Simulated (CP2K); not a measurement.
# Near-edge X-ray absorption of cyclopentanone by TDDFT, part 3 of 3

Aim: the absorption lines of gas-phase cyclopentanone (C K edge), atom by atom, and how they depend on functional, basis and the core-level correction.

CP2K 2026.2; core excitations of cyclopentanone by linear-response TDDFT with core-valence separation.

So far. Step 6 (GW2X on another functional, C K edge): Against PBEh(45%) in aug-cc-pVDZ, the leading lines move by +8.54 eV (C2, to 290.33) and +6.58 eV (C3, to 290.62). For C4 the rule picks another line of the list in the two runs, so no shift is given. The next line of C2 over the strength cut lies 4.82 eV higher, against 6.40.

## 8. Scalar relativity, C K edge

Level of this step: core excitations by linear-response TDDFT with core-valence separation, all-electron GAPW, PBEh(45%) (CP2K).

Changed: relativity from none to ZORA.

File run.inp:

```
&GLOBAL
  PROJECT mol
  RUN_TYPE ENERGY
  PRINT_LEVEL LOW
  PREFERRED_DIAG_LIBRARY SCALAPACK
&END GLOBAL
&FORCE_EVAL
  &DFT
    BASIS_SET_FILE_NAME EMSL_BASIS_SETS
    POTENTIAL_FILE_NAME POTENTIAL
    AUTO_BASIS RI_XAS MEDIUM
    CHARGE 0
    &MGRID
      CUTOFF 300
      REL_CUTOFF 50
      NGRIDS 5
    &END MGRID
    &QS
      METHOD GAPW
    &END QS
    &POISSON
      PERIODIC NONE
      PSOLVER WAVELET
    &END POISSON
    &SCF
      SCF_GUESS ATOMIC
      EPS_SCF 1.0E-07
      MAX_SCF 60
    &END SCF
    &RELATIVISTIC
      METHOD ZORA
      ZORA_TYPE MP
      TRANSFORMATION ATOM
    &END RELATIVISTIC
    &XC
      &XC_FUNCTIONAL
        &HYB_GGA_XC_PBEH
          _BETA 0.45
        &END HYB_GGA_XC_PBEH
      &END XC_FUNCTIONAL
      &HF
        FRACTION 0.45
        &MEMORY
          MAX_MEMORY 6000
        &END MEMORY
      &END HF
    &END XC
    &XAS_TDP
      &DONOR_STATES
        DEFINE_EXCITED BY_INDEX
        ATOM_LIST 2 3 4
        STATE_TYPES 1s 1s 1s
        N_SEARCH 6
        LOCALIZE
      &END DONOR_STATES
      TAMM_DANCOFF T
      N_EXCITED 30
      GRID C 150 200
      &KERNEL
        RI_REGION 3
        &XC_FUNCTIONAL
          &HYB_GGA_XC_PBEH
            _BETA 0.45
          &END HYB_GGA_XC_PBEH
        &END XC_FUNCTIONAL
        &EXACT_EXCHANGE
          FRACTION 0.45
        &END EXACT_EXCHANGE
      &END KERNEL
    &END XAS_TDP
    &LOCALIZE
    &END LOCALIZE
  &END DFT
  &SUBSYS
    &CELL
      ABC 13 13 13
      PERIODIC NONE
    &END CELL
    &TOPOLOGY
      &CENTER_COORDINATES
      &END CENTER_COORDINATES
    &END TOPOLOGY
    &COORD
      O     1.104271    2.293343   -0.405171
      C     0.580792    1.207612   -0.214615
      C     1.318711   -0.122635   -0.041061
      C     0.223660   -1.195747   -0.126074
      C    -1.035717   -0.488974    0.426733
      C    -0.923545    0.945551   -0.108573
      H     2.135938   -0.215701   -0.766813
      H     1.783004   -0.104318    0.959603
      H     0.470036   -2.111735    0.425114
      H     0.059602   -1.481999   -1.175990
      H    -1.002906   -0.480826    1.527024
      H    -1.965665   -0.991629    0.133601
      H    -1.336234    1.026525   -1.128323
      H    -1.411949    1.720533    0.494547
    &END COORD
    &KIND O
      BASIS_SET aug-cc-pVDZ
      POTENTIAL ALL
    &END KIND
    &KIND C
      BASIS_SET aug-cc-pVDZ
      POTENTIAL ALL
    &END KIND
    &KIND H
      BASIS_SET aug-cc-pVDZ
      POTENTIAL ALL
    &END KIND
  &END SUBSYS
&END FORCE_EVAL
```

Command:

```bash
$ OMP_NUM_THREADS=2 cp2k.psmp -i run.inp -o run.out
```

Numbers of over 12 decimals in the logs are rounded to 6 here.

Output:

```text
 [... SCF ...]
 Total energy:                                              -270.497789
 [...]
  # Start of calculations for donor state of type 1s for atom   3 of kind C
    The following localized MO(s) have been associated with the donor state(s)
    based on the overlap with the components of a minimal STO basis:
                                             Spin   MO index     overlap(sum)
                                                1          6          0.98453
[...]
Mulliken population analysis retricted to the associated MO(s) yields:
                                                  Spin  MO index     charge
                                                     1         2      0.989
    Calculations done:
    First singlet XAS excitation energy (eV):                282.098173
  !===========================================================================!
  !     End of TDDFPT driven X-rays absorption spectroscopy calculations      !
  !===========================================================================!
 ENERGY| Total FORCE_EVAL ( QS ) energy [hartree]           -270.497789
```

The job ended after 90 s (2 threads of Arm Neoverse V2, shared host; peak memory 2.3 GiB; 2.7 min of CPU time).

Against PBEh(45%) in aug-cc-pVDZ, the leading lines move by +0.31 eV (C2, to 282.10), +0.29 eV (C3, to 284.33) and +0.30 eV (C4, to 284.25). The next line of C2 over the strength cut lies 6.51 eV higher, against 6.40.

## 9. A changed run, C K edge

In this try the input is made faulty on purpose, to show what that does.

File run.inp:

```
&GLOBAL
  PROJECT mol
  RUN_TYPE ENERGY
  PRINT_LEVEL LOW
  PREFERRED_DIAG_LIBRARY SCALAPACK
&END GLOBAL
&FORCE_EVAL
  &DFT
    BASIS_SET_FILE_NAME EMSL_BASIS_SETS
    POTENTIAL_FILE_NAME POTENTIAL
    AUTO_BASIS RI_XAS MEDIUM
    CHARGE 0
    &MGRID
      CUTOFF 300
      REL_CUTOFF 50
      NGRIDS 5
    &END MGRID
    &QS
      METHOD GAPW
    &END QS
    &POISSON
      PERIODIC NONE
      PSOLVER WAVELET
    &END POISSON
    &SCF
      SCF_GUESS RESTART
      EPS_SCF 1.0E-07
      MAX_SCF 60
    &END SCF
    &XC
      &XC_FUNCTIONAL
        &HYB_GGA_XC_PBEH
          _BETA 0.45
        &END HYB_GGA_XC_PBEH
      &END XC_FUNCTIONAL
      &HF
        FRACTION 0.45
        &MEMORY
          MAX_MEMORY 6000
        &END MEMORY
      &END HF
    &END XC
    &XAS_TDP
      &DONOR_STATES
        DEFINE_EXCITED BY_INDEX
        ATOM_LIST 2 3 4
        STATE_TYPES 1s 1s 1s
        N_SEARCH 6
      &END DONOR_STATES
      TAMM_DANCOFF T
      N_EXCITED 30
      GRID C 150 200
      &KERNEL
        RI_REGION 3
        &XC_FUNCTIONAL
          &HYB_GGA_XC_PBEH
            _BETA 0.45
          &END HYB_GGA_XC_PBEH
        &END XC_FUNCTIONAL
        &EXACT_EXCHANGE
          FRACTION 0.45
        &END EXACT_EXCHANGE
      &END KERNEL
    &END XAS_TDP
  &END DFT
  &SUBSYS
    &CELL
      ABC 13 13 13
      PERIODIC NONE
    &END CELL
    &TOPOLOGY
      &CENTER_COORDINATES
      &END CENTER_COORDINATES
    &END TOPOLOGY
    &COORD
      O     1.104271    2.293343   -0.405171
      C     0.580792    1.207612   -0.214615
      C     1.318711   -0.122635   -0.041061
      C     0.223660   -1.195747   -0.126074
      C    -1.035717   -0.488974    0.426733
      C    -0.923545    0.945551   -0.108573
      H     2.135938   -0.215701   -0.766813
      H     1.783004   -0.104318    0.959603
      H     0.470036   -2.111735    0.425114
      H     0.059602   -1.481999   -1.175990
      H    -1.002906   -0.480826    1.527024
      H    -1.965665   -0.991629    0.133601
      H    -1.336234    1.026525   -1.128323
      H    -1.411949    1.720533    0.494547
    &END COORD
    &KIND O
      BASIS_SET aug-cc-pVDZ
      POTENTIAL ALL
    &END KIND
    &KIND C
      BASIS_SET aug-cc-pVDZ
      POTENTIAL ALL
    &END KIND
    &KIND H
      BASIS_SET aug-cc-pVDZ
      POTENTIAL ALL
    &END KIND
  &END SUBSYS
&END FORCE_EVAL
```

Output:

```text
 [... SCF ...]
 Total energy:                                              -270.322485
 [...]
  # Start of calculations for donor state of type 1s for atom   3 of kind C
    The following canonical MO(s) have been associated with the donor state(s)
    based on the overlap with the components of a minimal STO basis:
                                             Spin   MO index     overlap(sum)
                                                1          6          0.94315
[...]
Mulliken population analysis retricted to the associated MO(s) yields:
                                                  Spin  MO index     charge
                                                     1         2      0.996
    Calculations done:
    First singlet XAS excitation energy (eV):                281.787789
  !===========================================================================!
  !     End of TDDFPT driven X-rays absorption spectroscopy calculations      !
  !===========================================================================!
 ENERGY| Total FORCE_EVAL ( QS ) energy [hartree]           -270.322485
```

It took 31 s on 2 threads; peak memory 2.2 GiB; 57 s of CPU time.

The input has a fault: the core orbitals of equivalent atoms are not localised. Against PBEh(45%) in aug-cc-pVDZ, the leading lines move by 0.00 eV (C2, to 281.79) and +0.27 eV (C3, to 284.31). For C4 the rule picks another line of the list in the two runs, so no shift is given.

The donor orbital has only 59 % of its charge on the excited atom.

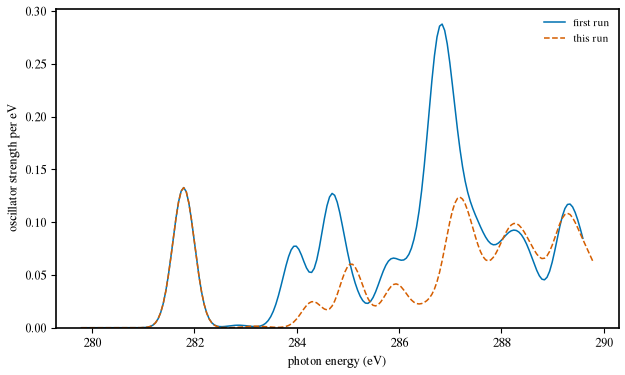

This run beside the first.

## 10. The C K edge level by level

| level | exact exchange (%) | C2 (eV) | C3 (eV) | C4 (eV) |
| --- | --- | --- | --- | --- |
| PBE0 | 25 | 276.78 | 277.45 | 277.39 |
| PBEh(45%) | 45 | 281.79 | 284.04 | 283.95* |
| PBE0 + GW2X | 25 | 290.33 | 290.62 | 290.54 |
| PBEh(45%) + GW2X | 45 | 288.18 | 290.02 | 289.92* |

Leading lines; a star marks one with a weaker line over the strength cut below it.

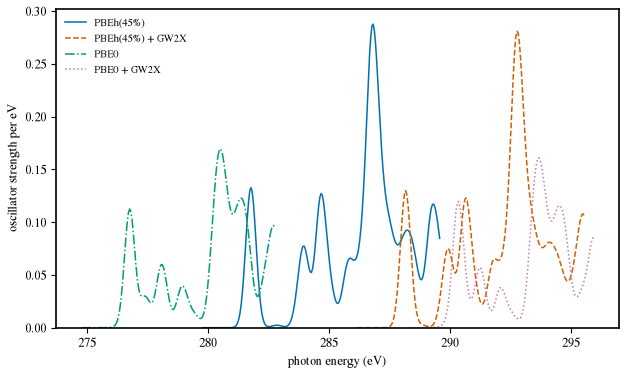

The spectrum at each level.

## 11. Results

```json
{"C 1s ionisation energy, PBEh(45%) + GW2X": "C2 294.85, C3 292.11 and C4 292.13 eV", "C K edge, leading lines, PBEh(45%) + GW2X": "C2 288.18 eV, C3 290.02 eV and C4 289.92 eV"}
```

In words: ZORA raises the C K line by 0.31 eV in this basis. With GW2X the ionisation energy of C2 follows the functional less (294.51 and 294.85 eV) than the term value does (4.18 and 6.67 eV). At the C K edge the leading line of C2 moves from 276.8 eV (PBE0) to 281.8 eV (PBEh(45%)); with GW2X it lies at 290.3 eV (PBE0) and 288.2 eV (PBEh(45%)). At PBEh(45%) + GW2X the leading lines run from C2 (bonded to 2 C and O) to C3 (bonded to 2 C and 2 H) over 1.84 eV. Lines are vertical, at one geometry, with no vibrational structure. GW2X ionisation energies and lines can be off by 1 to 2 eV either way, and a good line position may hide errors that cancel. These values hold no scalar relativity, about 0.1 eV for C 1s. Rydberg lines, and the discretised continuum above threshold, depend on the basis and the box.

[Banner, clock and machine lines of the logs are left out without a mark of their own.]

[Logs are printed without paths, hosts, clocks, repeated set-up lines and the standing remarks that a program may print on its own settings, such as how far it seeks lower states.]

[Hosts, paths, dates, database ids (printed as entryN), source tags and the programs' standing remarks are cut or masked in the printed files.]
